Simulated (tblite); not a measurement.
Run report: B$_{2}$H$_{3}$F$_{3}$, energy and gradient calculation

B$_{2}$H$_{3}$F$_{3}$ (diborane tri F), computed with GFN1-xTB, R-SCC (tblite 0.8.0).

A bond length was changed on purpose from its optimised value.

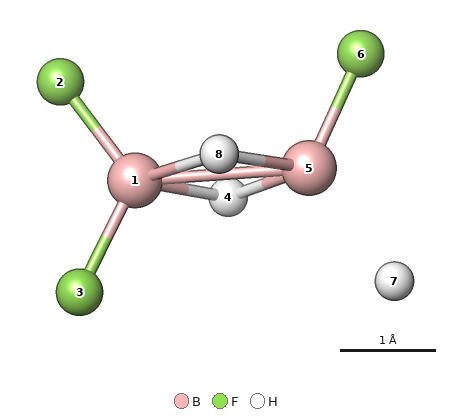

**Figure 1.** The input geometry (ball-and-stick view, seen at a tilt; atoms are numbered from 1 in the order of the input). Bond lengths as drawn: B–B 1.84 Å, B–F 1.33 to 1.35 Å and B–H 1.34 to 1.37 Å.

Results in brief:

| quantity | value |
| --- | --- |
| outcome | converged |
| total energy | −19.875140 hartree |
| largest force | 3.561 eV/Å |
| dipole moment | 0.90 D |
| hardware | 1 thread of Intel Xeon @ 2.70GHz, 189 GiB of memory available, shared host |
| wall time | 0.81 s |
| peak memory | 0.091 GiB |

Input (xtb_job.py):
```python
"""GFN1-xTB energy and gradient with ASE"""
import json
import numpy as np
from ase.io import read
from tblite.ase import TBLite
from ase.units import kJ, mol as mol_
from ase.units import Debye

system = read("geom.xyz")
start = system.get_positions()

system.calc = TBLite(method="GFN1-xTB", accuracy=0.1)
print(f"Energy: {system.get_potential_energy() / (kJ / mol_):.6f} kJ/mol")
print(f"Dipole: {np.linalg.norm(system.get_dipole_moment()) / Debye:.4f} D")
print("Charges:", np.round(system.get_charges(), 4))
print("Forces (eV/angstrom):")
for a, F in zip(system, system.get_forces()):
    print(f"{a.symbol:<2} {F[0]:11.6f} {F[1]:11.6f} {F[2]:11.6f}")
json.dump(dict(energy=system.get_potential_energy(), forces=system.get_forces().tolist(), dipole=system.get_dipole_moment().tolist(), charges=system.get_charges().tolist(),
               symbols=system.get_chemical_symbols(), start=start.tolist(), final=system.positions.tolist()), open("results.json", "w"))
```

File geom.xyz:
```
8

B      0.890933     0.682246    -0.154714
F      1.254403     1.907256     0.217286
F      1.736543    -0.016104    -0.919634
H      0.507503    -0.088774     0.905426
B     -0.709857    -0.068874     0.341876
F     -1.529997     0.669356     1.111566
H     -1.126840    -1.474670    -0.085690
H     -0.349037     0.660616    -0.725384
```

Launch command:
```bash
python xtb_job.py
```

The program's output:
```
------------------------------------------------------------
  cycle        total energy    energy error   density error
------------------------------------------------------------
      1     -19.70851873673  -1.9773291E+01   5.8863273E-01
      2     -19.86720558417  -1.5868685E-01   3.1845964E-01
      3     -19.87118242842  -3.9768443E-03   1.2245415E-01
      4     -19.87066517521   5.1725321E-04   5.2827839E-02
      5     -19.87511796469  -4.4527895E-03   4.4399998E-03
      6     -19.87513999378  -2.2029100E-05   6.1463469E-04
      7     -19.87513952648   4.6730120E-07   8.5345310E-04
      8     -19.87514058211  -1.0556282E-06   1.1835038E-04
      9     -19.87514060077  -1.8661847E-08   6.8996082E-06
     10     -19.87514060053   2.3994673E-10   1.3198565E-05
     11     -19.87514060080  -2.6807001E-10   4.2484311E-07
------------------------------------------------------------

 total:                                   0.003 sec
Energy: -52182.174468 kJ/mol
Dipole: 0.9049 D
Charges: [ 0.5982 -0.2929 -0.308   0.0055  0.3776 -0.301  -0.0848  0.0055]
Forces (eV/angstrom):
B     0.038358   -0.058460   -0.047681
F    -0.046231   -0.027995    0.012077
F    -0.037724    0.023676    0.031214
H    -0.091353   -0.128076   -0.014232
B    -0.810586   -2.669115   -0.803203
F     0.075661   -0.288209   -0.171907
H     0.961760    3.278730    1.003094
H    -0.089885   -0.130551   -0.009362
```

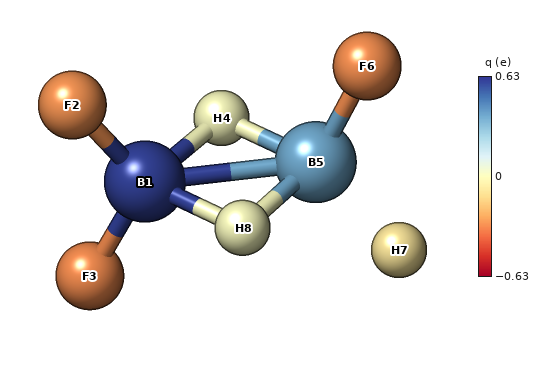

**Figure 2.** Mulliken charges, as the colour of each atom (ball-and-stick view, seen at a tilt; atoms are numbered from 1 in the order of the input). By element: B +0.38 to +0.60, F −0.31 to −0.29 and H −0.08 to +0.01 e.
